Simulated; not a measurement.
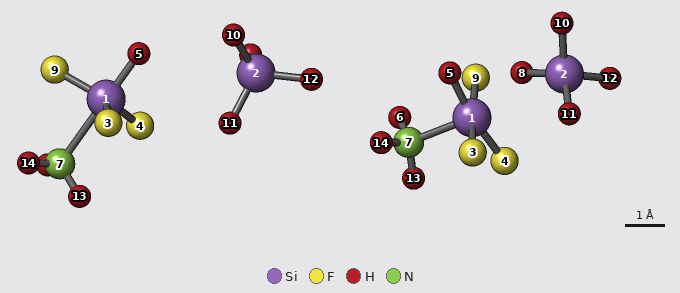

Two geometries of Si2NH8F3 (started from a transition state, displaced along its imaginary mode), drawn at one scale. One is the start of a relaxation, the other its converged end. The picture is a ball-and-stick view, seen from a free direction.

Method: RKS PBE0-D4/def2-TZVP. Settings: force threshold 0.005 eV/Å; at most 200 steps.

Which of the two is the end point?

Answer. The left one is the relaxed one. After 48 accepted moves (50 points after the start) the energy has fallen by 43.5 kcal/mol. Largest force component: 1.5 eV/Å at the start, 0.0047 eV/Å at the end. The line search rejected the trial steps at points 16, 24 of the run, counted from 0. The forces were under the threshold at step 42 (counted from 0), but the run went on from there. The largest move after the best rigid fit is that of F9, 2.26 Å. By element the largest moves are F 2.26 Å, H 1.86 Å, Si 0.88 Å, N 0.61 Å. Some distances before and after: Si1–H8 1.864 → 3.975 Å, Si1–Si2 2.711 → 4.070 Å, Si1–F9 1.842 → 1.610 Å, Si1–N7 1.895 → 2.103 Å. Bond angles that change, for instance: H5–Si1–N7 95.5° → 179.9°, F4–Si1–H5 170.3° → 98.1°, F3–Si1–F9 176.1° → 117.9°. The run took about 110 s of wall time on a shared GPU.

Hardware used: one NVIDIA H100 GPU, with 5 threads of AMD EPYC 7R13. The host and GPU were shared with other jobs. The program was a development build.
